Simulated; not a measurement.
**Nb3O2: a trial structure relaxed**

Aim: relax Nb3O2 from this start, anti-A-type sesquioxide type (P-3m1, No. 164), and see where it ends.

Computed with an electronic-structure code (DFT PBE, scalar-relativistic, plane waves, PAW, unless a step's input says otherwise).

2 further runs of the same task are left out: 2 set aside as unsound or not needed.

**1. The starting structure**

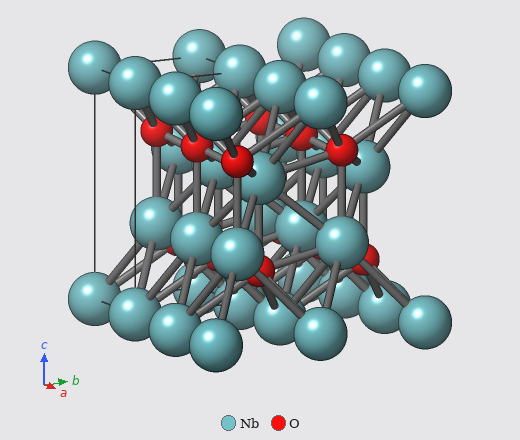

The starting structure, seen slightly off an axis (niobium teal, oxygen red). 3×2×1 cells are drawn. Atoms on the faces are drawn again on the opposite ones.

Structure file:

```cif
data_structure
_symmetry_space_group_name_H-M 'P 1'
_symmetry_Int_Tables_number 1
_cell_length_a 3.5697
_cell_length_b 3.5697
_cell_length_c 5.5539
_cell_angle_alpha 90.000
_cell_angle_beta 90.000
_cell_angle_gamma 120.000
_cell_volume 61.29
loop_
_atom_site_label
_atom_site_type_symbol
_atom_site_fract_x
_atom_site_fract_y
_atom_site_fract_z
_atom_site_occupancy
Nb1 Nb 0.00000 0.00000 0.00000 1
Nb2 Nb 0.33333 0.66667 0.64500 1
Nb3 Nb 0.66667 0.33333 0.35500 1
O1 O 0.33333 0.66667 0.24500 1
O2 O 0.66667 0.33333 0.75500 1
```

**2. Quick check of gap, pressure and forces**

The input, input.yaml:

```yaml
crystal:
  lattice:
    - [3.5697009495, 0.0, 0.0]
    - [-1.7848504747, 3.0914517062, 0.0]
    - [0.0, 0.0, 5.5538748275]
  atoms:
    - { symbol: Nb, position: [0.0, 0.0, 0.0] }
    - { symbol: Nb, position: [0.3333333333, 0.6666666667, 0.645] }
    - { symbol: Nb, position: [0.6666666667, 0.3333333333, 0.355] }
    - { symbol: O, position: [0.3333333333, 0.6666666667, 0.245] }
    - { symbol: O, position: [0.6666666667, 0.3333333333, 0.755] }
basis:
  ecutwfc: 420
kpoints:
  mp_grid: { grid: [6, 6, 4] }
hamiltonian:
  xc: pbe
scf:
  occupations: { method: gaussian, width: 0.1 }
  lower_state_search: "off"
output:
  forces: true
  stress: true
  eigenvalues: true
```

Command:

```sh
$ dft run input.yaml --threads 1 --pin off --max-ram 2560MiB --backend cpu --events-out ev --progress --plain --runs-dir out
```

The log of the run (excerpt; [...] marks lines left out):

```text
[...]
SCF converged after 8 iterations
Free energy (F): -14789.242542 eV
[...]
E sigma→0 (E₀):  -14789.234400 eV
Entropy (-TS):   -0.016283 eV (-3.257 meV/atom)
Fermi energy:    19.697727 eV
[...]
--- Forces (eV/Å), atoms counted from 1 ---
  atom   1  Nb     0.00000000    -0.00000000    -0.00000000
  atom   2  Nb     0.00000000    -0.00000000     3.22213440
  atom   3  Nb    -0.00000000     0.00000000    -3.22213440
  atom   4  O     -0.00000000     0.00000000    -0.15783311
  atom   5  O      0.00000000     0.00000000     0.15783311
[...]
--- Stress (GPa, compression-positive) ---
        8.828622       0.000000      -0.000000
       -0.000000       8.828622       0.000000
       -0.000000      -0.000000      39.244764
  P = ⅓ Tr σ = 18.9673 GPa (189.673 kbar)
--- Band table (eV; the first three rows and the last of 24) ---
[...]
```

It took 1.2 s on 1 thread of Intel Xeon 6975P-C (Granite Rapids), shared host; peak memory 0.36 GiB.

From the probe: pressure 19.0 GPa, largest force 3.22 eV/Å, gap on this mesh none (metal). With stress or forces this large, a rough relaxation on a coarse mesh goes ahead of the careful one.

[end of part 1 of 3]
